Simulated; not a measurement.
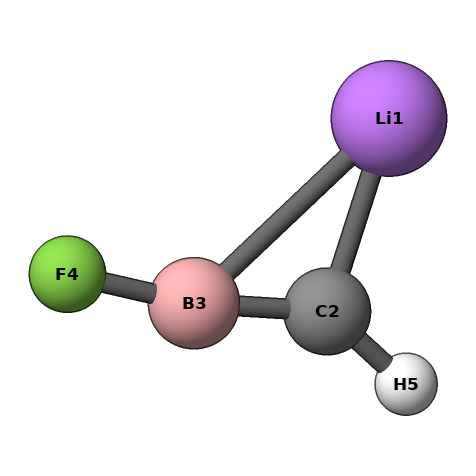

The questions are on Mulliken charges. The computed structure is the end point of a PBE0-D4/def2-TZVP optimisation. No frequency run is at hand to confirm it as a minimum. Method: RKS PBE0-D4/def2-TZVP.

List the Mulliken charges.

```csv
atom,value (e)
Li1,0.72
C2,−0.62
B3,−0.01
F4,−0.26
H5,0.17
```

Mulliken values depend strongly on the basis set and can even reverse the polarity of a bond.

Time and hardware: the PBE0-D4/def2-TZVP relaxation behind this (5 atoms in its input) needed 16 s of wall time on 2 threads of Arm Neoverse V1. The host was shared, so the time is rough. The program was a development build.
